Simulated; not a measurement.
**The perfect W wire along [100], 37 atoms a period**

What gap, if any, does the W wire along [100], 37 atoms a period have, and how many channels would it open?

Program: an electronic-structure code. Level of theory: DFT PBE, plane waves, PAW; relaxation of a wire's period; PAW set soft_1, in the first sound run; inputs show where later runs differ. Results are calculated unless marked as measured.

### 1. The starting structure

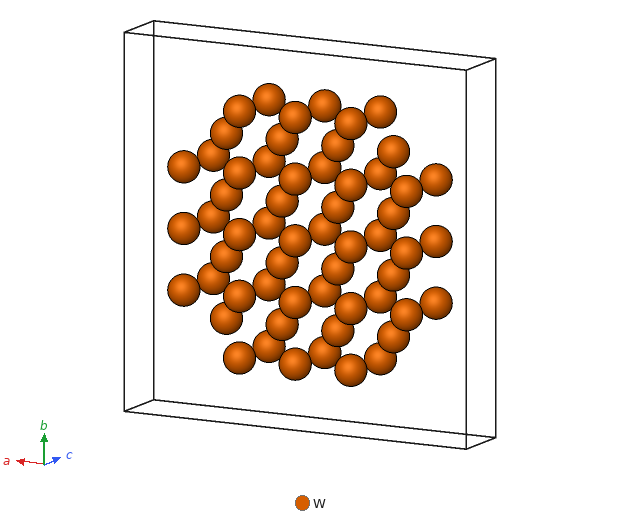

Start, viewed at a slant to the c axis; tungsten orange. Some periodic images of atoms are drawn too.

The cell holds 37 atoms: 37 W. Cell: a = 19.480 Å, b = 19.480 Å, c = 3.170 Å, α = 90.0°, β = 90.0°, γ = 90.0°. Vacuum lies along a and b. The structure's axis is c.

### 2. Relaxation of atoms and period

Band widths follow the bond lengths, so the wire is relaxed first. The atoms and the third cell vector are free; the box across stays fixed as vacuum. A Fermi-Dirac smearing is set since the result may be a metal. The pressure printed is a third of the stress's trace over the whole box, vacuum included; only the stress along the axis is relaxed.

The input, input.yaml:

```yaml
crystal:
  lattice:
    - [19.48, 0.0, 0.0]
    - [0.0, 19.48, 0.0]
    - [0.0, 0.0, 3.17]
  atoms:
    - { symbol: W, position: [0.174537988, 0.337268994, 0.0] }
    - { symbol: W, position: [0.174537988, 0.5, 0.0] }
    - { symbol: W, position: [0.174537988, 0.662731006, 0.0] }
    - { symbol: W, position: [0.337268994, 0.174537988, 0.0] }
    - { symbol: W, position: [0.337268994, 0.337268994, 0.0] }
    - { symbol: W, position: [0.337268994, 0.5, 0.0] }
    - { symbol: W, position: [0.337268994, 0.662731006, 0.0] }
    - { symbol: W, position: [0.337268994, 0.825462012, 0.0] }
    - { symbol: W, position: [0.5, 0.174537988, 0.0] }
    - { symbol: W, position: [0.5, 0.337268994, 0.0] }
    - { symbol: W, position: [0.5, 0.5, 0.0] }
    - { symbol: W, position: [0.5, 0.662731006, 0.0] }
    - { symbol: W, position: [0.5, 0.825462012, 0.0] }
    - { symbol: W, position: [0.662731006, 0.174537988, 0.0] }
    - { symbol: W, position: [0.662731006, 0.337268994, 0.0] }
    - { symbol: W, position: [0.662731006, 0.5, 0.0] }
    - { symbol: W, position: [0.662731006, 0.662731006, 0.0] }
    - { symbol: W, position: [0.662731006, 0.825462012, 0.0] }
    - { symbol: W, position: [0.825462012, 0.337268994, 0.0] }
    - { symbol: W, position: [0.825462012, 0.5, 0.0] }
    - { symbol: W, position: [0.825462012, 0.662731006, 0.0] }
    - { symbol: W, position: [0.255903491, 0.255903491, 0.5] }
    - { symbol: W, position: [0.255903491, 0.418634497, 0.5] }
    - { symbol: W, position: [0.255903491, 0.581365503, 0.5] }
    - { symbol: W, position: [0.255903491, 0.744096509, 0.5] }
    - { symbol: W, position: [0.418634497, 0.255903491, 0.5] }
    - { symbol: W, position: [0.418634497, 0.418634497, 0.5] }
    - { symbol: W, position: [0.418634497, 0.581365503, 0.5] }
    - { symbol: W, position: [0.418634497, 0.744096509, 0.5] }
    - { symbol: W, position: [0.581365503, 0.255903491, 0.5] }
    - { symbol: W, position: [0.581365503, 0.418634497, 0.5] }
    - { symbol: W, position: [0.581365503, 0.581365503, 0.5] }
    - { symbol: W, position: [0.581365503, 0.744096509, 0.5] }
    - { symbol: W, position: [0.744096509, 0.255903491, 0.5] }
    - { symbol: W, position: [0.744096509, 0.418634497, 0.5] }
    - { symbol: W, position: [0.744096509, 0.581365503, 0.5] }
    - { symbol: W, position: [0.744096509, 0.744096509, 0.5] }
kpoints:
  mp_grid: { grid: [1, 1, 26] }
scf:
  occupations: { method: fermi_dirac, width: 0.05 }
hamiltonian:
  xc: pbe
  pseudopotentials: { kind: paw, paw: { folder: soft_1 } }
relax:
  cell: { fix: [a, b, alpha, beta, gamma] }
  max_steps: 45
  f_tol: 0.03
```

Launch:

```sh
$ dft run input.yaml --threads 16 --pin off --max-ram 61440MiB --backend cuda --events-out ev --progress --plain --runs-dir out --max-vram 78GiB
```

Numbers of over 12 decimals in the logs are rounded to 6 here.

Log:

```text
Engine: dft, aarch64-unknown-linux-gnu
Pseudopotentials: kind: paw
Pseudopotential: W, paw, valence charge 14, recommended cutoff 420 eV (normal), soft_1/W.paw
Functional definition: PBE
  parameter kappa = 0.804
  parameter beta = 0.066725
  exchange = pbe_x(kappa = kappa, mu = beta*pi^2/3)
  correlation = pbe_c(beta = beta)
[...]
Crystal: 37 atoms, lattice volume = 1202.921 Å³
Basis set: ecut = 420 eV, 23511 PW (Γ), exchange–correlation on 270×270×48 points (8 copies of the dense FFT grid, shifted against one another)
Bands: 311, of which v1, the nominal top of the filled ones, is band 259 counted from 1 (258 counted from 0)
Symmetry: 16 space group operations
Space group: P4/mmm (ITA 123), of the structure as read, at distance tolerance 1.1e-4 Å
k-points: 14 of 26
Non-local potential: W, projectors of the file, l = 0: 3, l = 1: 2, l = 2: 2, l = 3: 1
PAW form: soft (Blöchl's): semilocal exchange-correlation on the pseudo side does not see the compensation charge
PAW one-centre angular grid: W, 590 points (default); XC on 64 Gauss nodes
Initial density: superposition of atomic densities (neutral atoms: chi_scale 0, normalization atom)
Initial wavefunctions: pseudopotential atomic-orbital guess
[...]
Functional: x = pbe(κ = 0.804, μ = 0.219515), c = pbe(β = 0.066725)
SCF iter   1: F=—  HF=-384266.330483 eV  |F-HF|=—  |Δ(HF+E_count)|=         —  Δρ=5.55e-2  dr2=3.78e2  ethr=3.10e-3  ⟨swp⟩=10.9  Hψ=20509  notcnv=0
preconditioner: auto → LDOS  [metal: Δε(μ)=0.005 eV  Ē_g=4.843 eV  σ=0.050 eV  W_gap=0.02  n_scr=274 (ndim 8)  ℏωp=16.0 eV  f_vac=0.381  D(μ)=42.46/eV (n_scr^D=330)  β→1.0]
SCF iter   2: F=—  HF=-384248.185395 eV  |F-HF|=—  |Δ(HF+E_count)|=    1.81e1  Δρ=3.77e-2  dr2=8.19e1  ethr=3.10e-3  ⟨swp⟩=5.4  Hψ=11675  notcnv=0  defer=185
[...]
SCF iter  12: F=-384240.265613 eV  HF=-384240.265613 eV  |F-HF|=5.01e-9  |Δ(HF+E_count)|=   6.89e-8  Δρ=9.42e-7  dr2=1.98e-8  ethr=1.93e-11  ⟨swp⟩=5.1  Hψ=13158  notcnv=0
SCF 1 converged in 12 iterations: F = -384240.265613 eV  dr2 = 1.98e-8
  greatest PAW one-centre occupation: 0.999 electrons in one spin orbital (limit 2), on the W atom at site 10 (counted from 0), in its partial waves of l = 0
relax step   1: F+E_penalty+E_count = -384240.26561283 eV  Δ(F+E_penalty+E_count) = +0.000e0 eV  max|allowed force component| = 2.143e0 eV/Å  Δτ_max = 0.0000 Å  P = -6.076 GPa  Ω = 1202.921 Å³  fix = [a, b, alpha, beta, gamma]  reactions: a -5.571, b -5.571 GPa  (12 SCF iters, dr2 threshold 1.00e-7 eV, accepted)
[...]
Crystal: 37 atoms, lattice volume = 1151.283 Å³
Basis set: ecut = 420 eV, 22303 PW (Γ), exchange–correlation on 270×270×48 points (8 copies of the dense FFT grid, shifted against one another)
[...]
iter 1 solved again at ethr=1.63e-3 eV; its pass at ethr=3.10e-3 eV (dr2=8.46e0 eV) is discarded
SCF iter   1: F=—  HF=-384241.786675 eV  |F-HF|=—  |Δ(HF+E_count)|=         —  Δρ=1.75e-2  dr2=8.56e0  ethr=1.63e-3  ⟨swp⟩=5.1  Hψ=25956  notcnv=0  defer=1
preconditioner: auto → LDOS  [metal: Δε(μ)=0.011 eV  Ē_g=4.690 eV  σ=0.050 eV  W_gap=0.05  n_scr=266 (ndim 8)  ℏωp=16.3 eV  f_vac=0.408  D(μ)=37.83/eV (n_scr^D=266)  β→1.0]
SCF iter   2: F=—  HF=-384241.203852 eV  |F-HF|=—  |Δ(HF+E_count)|=   5.83e-1  Δρ=9.53e-3  dr2=3.77e0  ethr=1.63e-3  ⟨swp⟩=3.6  Hψ=7390  notcnv=0  defer=138
[...]
SCF iter   9: F=-384240.667348 eV  HF=-384240.667348 eV  |F-HF|=6.58e-8  |Δ(HF+E_count)|=   1.05e-6  Δρ=3.67e-6  dr2=4.11e-7  ethr=7.14e-10  ⟨swp⟩=4.4  Hψ=12597  notcnv=0
SCF 2 converged in 9 iterations: F = -384240.667348 eV  dr2 = 4.11e-7
  greatest PAW one-centre occupation: 0.999 electrons in one spin orbital (limit 2), on the W atom at site 35 (counted from 0), in its partial waves of l = 0
relax step   2: F+E_penalty+E_count = -384240.66734815 eV  Δ(F+E_penalty+E_count) = -4.017e-1 eV  max|allowed force component| = 1.807e0 eV/Å  Δτ_max = 0.1992 Å  P = +6.555 GPa  Ω = 1151.283 Å³  energy of the carried Pulay correction = +1.355e-2 eV  fix = [a, b, alpha, beta, gamma]  reactions: a +4.689, b +4.689 GPa  (9 SCF iters, dr2 threshold 3.70e-6 eV, accepted)
[...]
Crystal: 37 atoms, lattice volume = 1198.490 Å³
[...]
SCF 3 converged in 8 iterations: F = -384242.674640 eV  dr2 = 1.98e-6
[...]
SCF 4 converged in 7 iterations: F = -384242.767726 eV  dr2 = 1.45e-6
[...]
SCF 5 converged in 6 iterations: F = -384242.771421 eV  dr2 = 2.30e-7
[...]
SCF 6 converged in 6 iterations: F = -384242.767709 eV  dr2 = 1.35e-10
[...]
SCF converged after 6 iterations
[...]
--- Relaxed structure (5 steps of the walk, 5 accepted, 1 SCFs on fresh bases) ---
  F+E_penalty+E_count = -384242.76770857 eV   max|allowed force component| = 2.430e-2 eV/Å   (the final SCF, on the basis selected at the relaxed cell)
  cell:  # Å, volume = 1189.0439 Å³
    - [19.48, 0.0, 0.0]
    - [0.0, 19.48, 0.0]
    - [0.0, 0.0, 3.133430]
  atoms:
    - { symbol: W, position: [0.182935, 0.336981, 0.0] }
    - { symbol: W, position: [0.179564, 0.5, 0.0] }
    - { symbol: W, position: [0.182935, 0.663019, 0.0] }
    - { symbol: W, position: [0.336981, 0.182935, 0.0] }
    - { symbol: W, position: [0.337221, 0.337221, 0.0] }
    - { symbol: W, position: [0.338271, 0.5, 0.0] }
    - { symbol: W, position: [0.337221, 0.662779, 0.0] }
    - { symbol: W, position: [0.336981, 0.817065, 0.0] }
    - { symbol: W, position: [0.5, 0.179564, 0.0] }
    - { symbol: W, position: [0.5, 0.338271, 0.0] }
    - { symbol: W, position: [0.5, 0.5, 0.0] }
    - { symbol: W, position: [0.5, 0.661729, 0.0] }
    - { symbol: W, position: [0.5, 0.820436, 0.0] }
    - { symbol: W, position: [0.663019, 0.182935, 0.0] }
    - { symbol: W, position: [0.662779, 0.337221, 0.0] }
    - { symbol: W, position: [0.661729, 0.5, 0.0] }
    - { symbol: W, position: [0.662779, 0.662779, 0.0] }
    - { symbol: W, position: [0.663019, 0.817065, 0.0] }
    - { symbol: W, position: [0.817065, 0.336981, 0.0] }
    - { symbol: W, position: [0.820436, 0.5, 0.0] }
    - { symbol: W, position: [0.817065, 0.663019, 0.0] }
    - { symbol: W, position: [0.257331, 0.257331, 0.500000] }
    - { symbol: W, position: [0.253494, 0.419258, 0.500000] }
    - { symbol: W, position: [0.253494, 0.580742, 0.500000] }
    - { symbol: W, position: [0.257331, 0.742669, 0.500000] }
    - { symbol: W, position: [0.419258, 0.253494, 0.500000] }
    - { symbol: W, position: [0.418356, 0.418356, 0.500000] }
    - { symbol: W, position: [0.418356, 0.581644, 0.500000] }
    - { symbol: W, position: [0.419258, 0.746506, 0.500000] }
    - { symbol: W, position: [0.580742, 0.253494, 0.500000] }
    - { symbol: W, position: [0.581644, 0.418356, 0.500000] }
    - { symbol: W, position: [0.581644, 0.581644, 0.500000] }
    - { symbol: W, position: [0.580742, 0.746506, 0.500000] }
    - { symbol: W, position: [0.742669, 0.257331, 0.500000] }
    - { symbol: W, position: [0.746506, 0.419258, 0.500000] }
    - { symbol: W, position: [0.746506, 0.580742, 0.500000] }
    - { symbol: W, position: [0.742669, 0.742669, 0.500000] }
```

Wall time 19 s (1 × NVIDIA GB200 with 16 threads of Arm Neoverse V2, shared host); peak memory 1.6 GiB.

The steps of the relaxation:

```csv
step,energy less that of the first step (eV),largest force component (eV/Å),pressure (GPa),volume (Å³)
1,0.0000,2.1430,-6.08,1202.92
2,-0.4017,1.8074,6.55,1151.28
3,-2.4090,0.3496,-0.57,1198.49
4,-2.5021,0.0775,-0.09,1189.10
5,-2.5058,0.0243,-0.05,1189.04
6,-2.5021,0.0243,-0.05,1189.04
```

The log counts 1 steps on a newly chosen plane-wave basis, not all of them marked here; energy and pressure can jump at such steps.

Forces are held to the 16 operations that the run works with; a distortion that breaks them can't arise in this run.

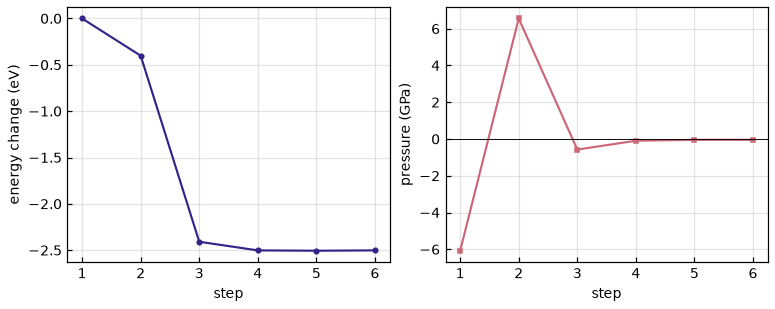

Energy and pressure along the relaxation.

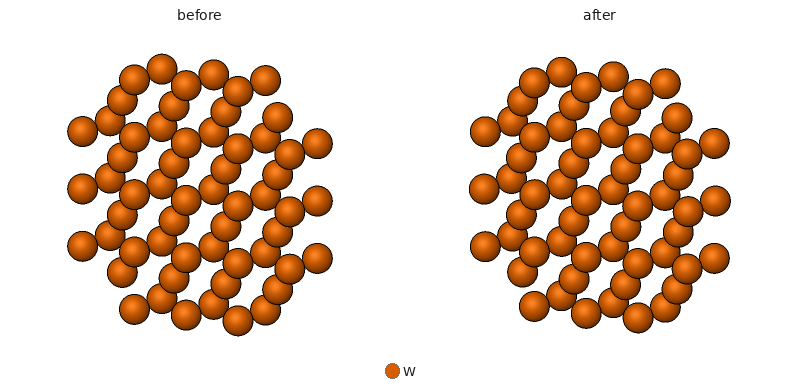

Before and after, at one scale.

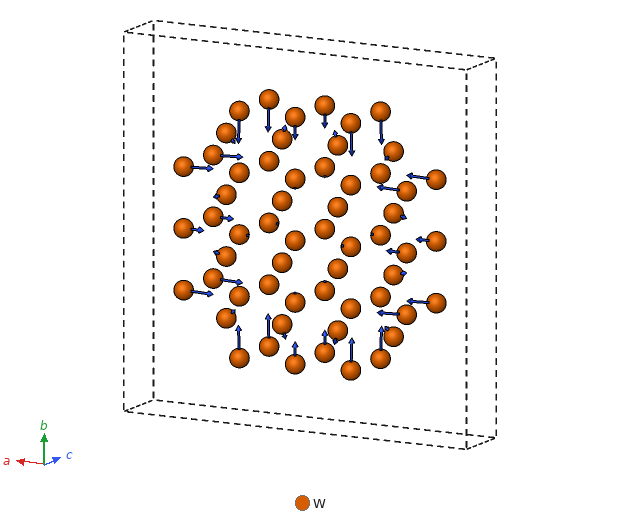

Displacements in the relaxation, exaggerated, measured against the changing cell; the longest in the cell stands for 0.16 Å. Some periodic images of atoms are drawn too.

```csv
cell as run,before,after,change
c (Å),3.170,3.133,-1.2 %
```

The atoms that moved most (Å, along periodic axes as changes of fractional coordinates times the final cell, across vacuum about the mean position):

```csv
atom,dx,dy,dz,length
W1,0.164,-0.006,0.000,0.164
W3,0.164,0.006,0.000,0.164
W4,-0.006,0.164,0.000,0.164
W14,0.006,0.164,0.000,0.164
W8,-0.006,-0.164,0.000,0.164
W21,-0.164,0.006,0.000,0.164
W19,-0.164,-0.006,0.000,0.164
W18,0.006,-0.164,0.000,0.164
```

The relaxed structure:

```cif
data_structure
_symmetry_space_group_name_H-M 'P 1'
_symmetry_Int_Tables_number 1
_cell_length_a 19.4800
_cell_length_b 19.4800
_cell_length_c 3.1334
_cell_angle_alpha 90.000
_cell_angle_beta 90.000
_cell_angle_gamma 90.000
_cell_volume 1189.04
loop_
_atom_site_label
_atom_site_type_symbol
_atom_site_fract_x
_atom_site_fract_y
_atom_site_fract_z
_atom_site_occupancy
W1 W 0.18294 0.33698 0.00000 1
W2 W 0.17956 0.50000 0.00000 1
W3 W 0.18294 0.66302 0.00000 1
W4 W 0.33698 0.18294 0.00000 1
W5 W 0.33722 0.33722 0.00000 1
W6 W 0.33827 0.50000 0.00000 1
W7 W 0.33722 0.66278 0.00000 1
W8 W 0.33698 0.81706 0.00000 1
W9 W 0.50000 0.17956 0.00000 1
W10 W 0.50000 0.33827 0.00000 1
W11 W 0.50000 0.50000 0.00000 1
W12 W 0.50000 0.66173 0.00000 1
W13 W 0.50000 0.82044 0.00000 1
W14 W 0.66302 0.18294 0.00000 1
W15 W 0.66278 0.33722 0.00000 1
W16 W 0.66173 0.50000 0.00000 1
W17 W 0.66278 0.66278 0.00000 1
W18 W 0.66302 0.81706 0.00000 1
W19 W 0.81706 0.33698 0.00000 1
W20 W 0.82044 0.50000 0.00000 1
W21 W 0.81706 0.66302 0.00000 1
W22 W 0.25733 0.25733 0.50000 1
W23 W 0.25349 0.41926 0.50000 1
W24 W 0.25349 0.58074 0.50000 1
W25 W 0.25733 0.74267 0.50000 1
W26 W 0.41926 0.25349 0.50000 1
W27 W 0.41836 0.41836 0.50000 1
W28 W 0.41836 0.58164 0.50000 1
W29 W 0.41926 0.74651 0.50000 1
W30 W 0.58074 0.25349 0.50000 1
W31 W 0.58164 0.41836 0.50000 1
W32 W 0.58164 0.58164 0.50000 1
W33 W 0.58074 0.74651 0.50000 1
W34 W 0.74267 0.25733 0.50000 1
W35 W 0.74651 0.41926 0.50000 1
W36 W 0.74651 0.58074 0.50000 1
W37 W 0.74267 0.74267 0.50000 1
```

Numbers from this step:

| Quantity | Value |
| --- | --- |
| energy at zero smearing | -384242.6113 eV |
| cell length along the wire | 3.133 Å |

The cell's length comes to 3.133 Å with spin left out.

### 3. Bands of the perfect wire

This step: DFT PBE, plane waves, PAW; bands of a perfect wire; PAW set soft_1.

At the relaxed period the bands are computed along the axis; those that cross an energy going forward count the channels that a perfect wire would open there.

The input, input.yaml:

```yaml
crystal:
  lattice:
    - [19.48, 0.0, 0.0]
    - [0.0, 19.48, 0.0]
    - [0.0, 0.0, 3.1334300245]
  atoms:
    - { symbol: W, position: [0.18293506, 0.336980653, 0.0] }
    - { symbol: W, position: [0.179563626, 0.5, 0.0] }
    - { symbol: W, position: [0.18293506, 0.663019347, 0.0] }
    - { symbol: W, position: [0.336980653, 0.18293506, 0.0] }
    - { symbol: W, position: [0.337221021, 0.337221021, 0.0] }
    - { symbol: W, position: [0.338271211, 0.5, 0.0] }
    - { symbol: W, position: [0.337221021, 0.662778979, 0.0] }
    - { symbol: W, position: [0.336980653, 0.81706494, 0.0] }
    - { symbol: W, position: [0.5, 0.179563626, 0.0] }
    - { symbol: W, position: [0.5, 0.338271211, 0.0] }
    - { symbol: W, position: [0.5, 0.5, 0.0] }
    - { symbol: W, position: [0.5, 0.661728789, 0.0] }
    - { symbol: W, position: [0.5, 0.820436374, 0.0] }
    - { symbol: W, position: [0.663019347, 0.18293506, 0.0] }
    - { symbol: W, position: [0.662778979, 0.337221021, 0.0] }
    - { symbol: W, position: [0.661728789, 0.5, 0.0] }
    - { symbol: W, position: [0.662778979, 0.662778979, 0.0] }
    - { symbol: W, position: [0.663019347, 0.81706494, 0.0] }
    - { symbol: W, position: [0.81706494, 0.336980653, 0.0] }
    - { symbol: W, position: [0.820436374, 0.5, 0.0] }
    - { symbol: W, position: [0.81706494, 0.663019347, 0.0] }
    - { symbol: W, position: [0.257331455, 0.257331455, 0.5] }
    - { symbol: W, position: [0.253493997, 0.41925834, 0.5] }
    - { symbol: W, position: [0.253493997, 0.58074166, 0.5] }
    - { symbol: W, position: [0.257331455, 0.742668545, 0.5] }
    - { symbol: W, position: [0.41925834, 0.253493997, 0.5] }
    - { symbol: W, position: [0.418355983, 0.418355983, 0.5] }
    - { symbol: W, position: [0.418355983, 0.581644017, 0.5] }
    - { symbol: W, position: [0.41925834, 0.746506003, 0.5] }
    - { symbol: W, position: [0.58074166, 0.253493997, 0.5] }
    - { symbol: W, position: [0.581644017, 0.418355983, 0.5] }
    - { symbol: W, position: [0.581644017, 0.581644017, 0.5] }
    - { symbol: W, position: [0.58074166, 0.746506003, 0.5] }
    - { symbol: W, position: [0.742668545, 0.257331455, 0.5] }
    - { symbol: W, position: [0.746506003, 0.41925834, 0.5] }
    - { symbol: W, position: [0.746506003, 0.58074166, 0.5] }
    - { symbol: W, position: [0.742668545, 0.742668545, 0.5] }
kpoints:
  mp_grid: { grid: [1, 1, 26] }
  band_path: { path: ["Γ", Z], npoints: 90 }
scf:
  occupations: { method: fermi_dirac, width: 0.05 }
hamiltonian:
  xc: pbe
  pseudopotentials: { kind: paw, paw: { folder: soft_1 } }
output:
  dos: { e_range: [-5, 4] }
  write_potential: true
  write_density: true
  volumetric_format: npy
```

Log:

```text
[...]
Crystal: 37 atoms, lattice volume = 1189.044 Å³
Basis set: ecut = 420 eV, 23231 PW (Γ)
Bands: 311, of which v1, the nominal top of the filled ones, is band 259 counted from 1 (258 counted from 0)
[... 1 set-up line as in the run before ...]
[...]
k-points: 14 of 26
[...]
SCF iter   1: F=—  HF=-384268.284199 eV  |F-HF|=—  |Δ(HF+E_count)|=         —  Δρ=5.36e-2  dr2=2.81e2  ethr=3.10e-3  ⟨swp⟩=10.7  Hψ=21366  notcnv=0  defer=24
[...]
SCF iter   6: F=—  HF=-384242.767516 eV  |F-HF|=—  |Δ(HF+E_count)|=   2.37e-3  Δρ=3.48e-4  dr2=4.29e-3  ethr=9.78e-6  ⟨swp⟩=3.1  Hψ=7209  notcnv=0  defer=229
[...]
SCF iter   9: F=—  HF=-384242.767738 eV  |F-HF|=—  |Δ(HF+E_count)|=   5.66e-3  Δρ=1.69e-5  dr2=7.64e-6  ethr=1.29e-8  ⟨swp⟩=3.1  Hψ=7037  notcnv=0  defer=229
[...]
SCF iter  11: F=-384242.767742 eV  HF=-384242.767742 eV  |F-HF|=4.69e-8  |Δ(HF+E_count)|=   3.82e-7  Δρ=2.40e-6  dr2=8.61e-8  ethr=1.93e-11  ⟨swp⟩=17.4  Hψ=17688  notcnv=0
SCF 1 converged in 11 iterations: F = -384242.767742 eV  dr2 = 8.61e-8
[...]
NSCF: frozen V_eff on 91 k-points
[...]
SCF converged after 11 iterations
[...]
```

Elapsed: 22 s, on 1 × NVIDIA GB200 with 16 threads; peak memory 2.9 GiB.

This step gave:

| Property | Result |
| --- | --- |
| band gap on the path through both edges | 0 eV |

The electronic bands at the labelled points (eV, zero at the Fermi level; # counts the bands kept):

```
point    #35    #36    #37    #38   #39   #40   #41   #42
    Γ  -0.25  -0.25  -0.02  -0.02  0.00  0.02  0.02  0.06
    Z   0.10   0.40   0.40   0.48  0.48  0.75  0.83  0.87
```

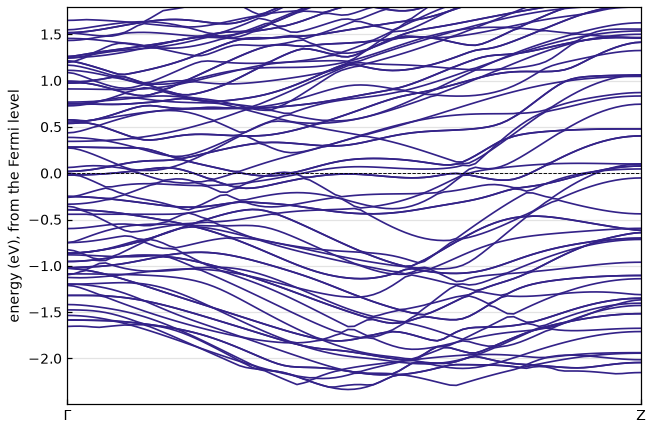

Electronic bands along the path.

Between Γ and Z the bands cross the Fermi level 19 times, so a perfect wire would conduct at least 19 G₀, with spin left out.

### 4. Summary of results

```json
{"cell length, PBE": "3.133 Å", "ballistic conductance by band crossings, a lower bound, PBE": "19 G₀"}
```

Under PBE the cell's length is 3.13 Å, and the bands cross the Fermi level 19 times between Γ and Z, which gives a perfect wire at least 19 G₀ (opposite crossings within one step of the path cancel in such a count). No spin was allowed, though thin wires with open d shells can turn magnetic. Spin-orbit coupling is left out, which matters for the bands of heavy atoms.

[Logs are printed without paths, hosts, clocks, repeated set-up lines and the standing remarks that a program may print on its own settings, such as how far it seeks lower states.]

[Hosts, paths, dates, database ids (printed as entryN), source tags and the programs' standing remarks are cut or masked in the printed files.]
